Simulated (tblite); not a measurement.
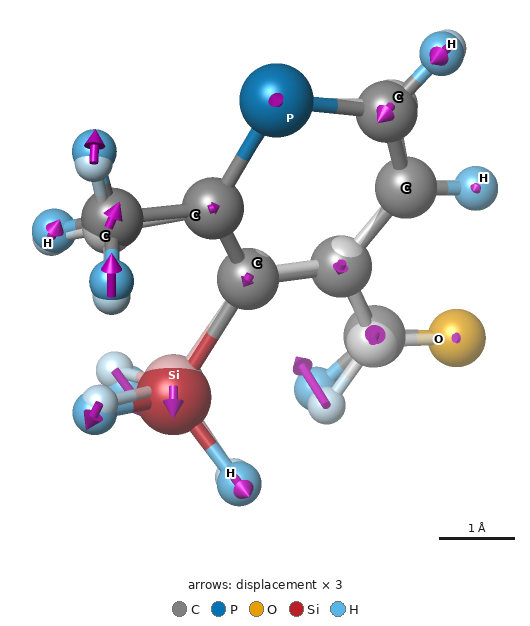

This is a relaxation of C7H9OPSi. The starting structure is drawn faded, the final one solid; purple arrows show the displacements, 3 times their true length. The two geometries are superimposed by the best rigid fit.

A ball-and-stick model, seen at a tilt.

All numbers below come from tblite, GFN2-xTB geometry optimisation, gas phase. 

Q: Atoms of which element are displaced furthest, and by how much?

A: Hydrogen: up to 0.38 Å, against 0.15 Å for silicon.

Q: What did the optimiser do to the structure, and how much energy did it gain?

A: Over 62 geometry steps the energy falls by 14.7 kcal/mol. The largest move after the best rigid fit is that of an H atom, 0.38 Å. Largest moves by element: H 0.38 Å, Si 0.15 Å, C 0.15 Å, P 0.08 Å, O 0.04 Å. Some distances before and after: C–Si 1.861 → 1.910 Å, C–C 1.353 → 1.398 Å, C–O 1.252 → 1.207 Å, C–P 1.764 → 1.733 Å. Bond angles that change, for instance: C–C–H 122.1° → 114.2°, P–C–C 117.8° → 125.7°, P–C–C 116.5° → 123.9°.
